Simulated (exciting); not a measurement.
# Si: what the fields show

Input file:

```
<input>
  <title>Si</title>
  <structure speciespath="./" tshift="false">
    <crystal scale="1">
      <basevect>4.534057685337 0.000000000000 0.000000000000</basevect>
      <basevect>0.000000000000 4.569244385778 0.000000000000</basevect>
      <basevect>0.000000000000 0.000000000000 44.975481766093</basevect>
    </crystal>
    <species speciesfile="Si.xml" rmt="2">
      <atom coord="0.500000000000 0.500000000000 0.294120000000"/>
    </species>
  </structure>
  <groundstate do="fromscratch" ngridk="11 11 1" rgkmax="7.5" gmaxvr="14" lmaxapw="10" lmaxmat="10" lmaxvr="8" xctype="GGA_PBE_SOL" stype="Fermi Dirac" swidth="0.00183747" nempty="8" ValenceRelativity="iora*" epsengy="1e-05" epspot="1e-05" maxscl="60" tforce="true" outputlevel="normal"/>
  <properties>
    <chargedensityplot>
      <plot3d>
        <box grid="12 13 119">
          <origin coord="0 0 0"/>
          <point coord="1 0 0"/>
          <point coord="0 1 0"/>
          <point coord="0 0 1"/>
        </box>
      </plot3d>
    </chargedensityplot>
    <elfplot>
      <plot3d>
        <box grid="12 13 119">
          <origin coord="0 0 0"/>
          <point coord="1 0 0"/>
          <point coord="0 1 0"/>
          <point coord="0 0 1"/>
        </box>
      </plot3d>
    </elfplot>
    <exccplot>
      <plot3d>
        <box grid="12 13 119">
          <origin coord="0 0 0"/>
          <point coord="1 0 0"/>
          <point coord="0 1 0"/>
          <point coord="0 0 1"/>
        </box>
      </plot3d>
    </exccplot>
  </properties>
</input>
```

Command:

```sh
OMP_NUM_THREADS=1 exciting_smp
```

Computed with Kohn-Sham DFT of a periodic cell, PBEsol, all-electron LAPW+lo, shipped species files in exciting sodium.

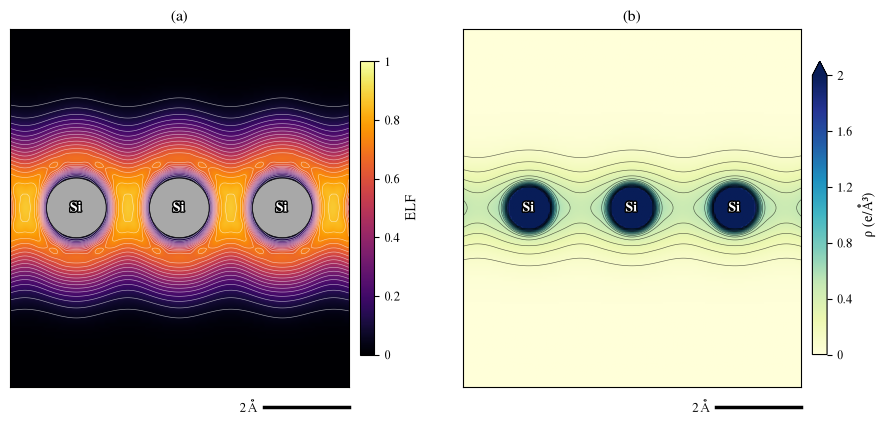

Figure 1. (a) electron localisation function; (b) electron density on the (100) plane of the calculation cell, a cut from vacuum to vacuum. Grey discs cover the atomic cores in the ELF map.

> Describe what can be read from this map.

- The plane passes through Si nuclei.
- Si–Si (2.42 Å): ρ at the midpoint is about 0.47 e/Å³; the ELF peaks at about 0.85 between the atoms (a shared electron pair).
- The density dies away to nearly zero in the vacuum.

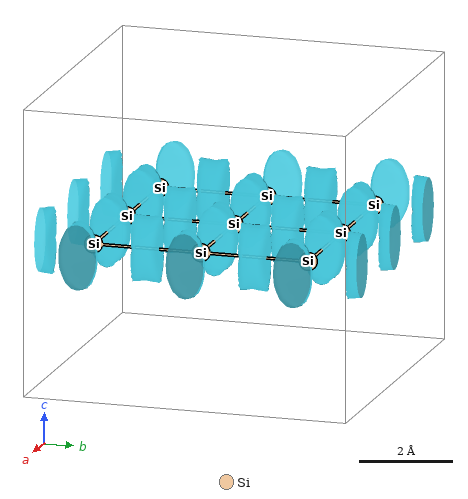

Figure 2. Isosurface of the electron localisation function at 0.75 (cyan), seen slightly off an axis. Only the valence region is drawn (cores and ρ < 0.01 e/Å³ removed). Sticks mark near contacts.

> What do the ELF domains correspond to?

The ELF exceeds this value in two regions between bonded Si–Si atoms (shared pairs), counted in one cell of 1 atoms. Counts are for one cell; the picture repeats the cell along the surface. Profiles from the grid: Si–Si (2.40 Å): the ELF peaks at about 0.90 between the atoms; a shared electron pair.

The PBEsol single point behind this took 4.2 min (wall time) on one thread of Intel Xeon Platinum 8488C (Sapphire Rapids). The host was shared with other jobs.
